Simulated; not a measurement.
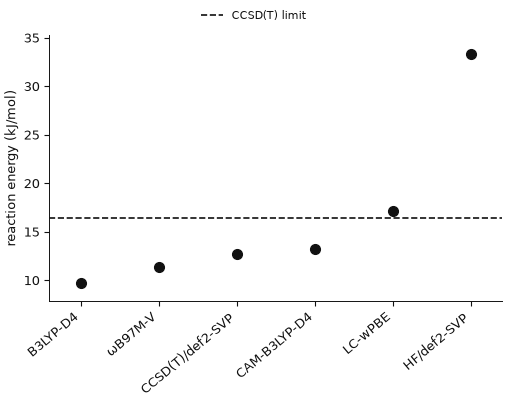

Electronic reaction energy of C₃H₈MgO (CC(C)[O][MgH]) + C₃H₉B (BC(C)C) → C₃H₈Mg (C[CH](C)[MgH]) + C₃H₉BO (BOC(C)C) (SMILES in brackets) at several levels (functionals in def2-TZVPP unless a basis is named), isolated molecules at PBE0-D4 triple-zeta geometries, minima by their frequencies, no zero-point or thermal terms. The line is frozen-core CCSD(T) at the basis limit (MP2 extrapolated from triple and quadruple zeta, plus CCSD(T) less MP2 in a smaller set). No dispersion term is added to LC-wPBE. The distance of CCSD(T)/def2-SVP and HF/def2-SVP to the limit includes basis error. The limit lies 8.4 kJ/mol from CCSD(T)/def2-TZVPP, so the line itself is uncertain by a part of that.

### Which level comes closest to the line (CCSD(T) limit), and which misses most?

Closest LC-wPBE (17.1 kJ/mol), against 16.4 kJ/mol; farthest HF/def2-SVP (33.4 kJ/mol).

### Give the values.

```csv
level,kJ/mol,less CCSD(T) limit
B3LYP-D4,9.7,−6.7
ωB97M-V,11.4,−5.1
CCSD(T)/def2-SVP,12.7,−3.7
CAM-B3LYP-D4,13.3,−3.2
LC-wPBE,17.1,0.7
HF/def2-SVP,33.4,16.9
CCSD(T) limit,16.4,0.0
```

Caveats: outer-core shells are correlated without core-valence functions, which makes the correlated values less sure; one conformer of each flexible molecule.
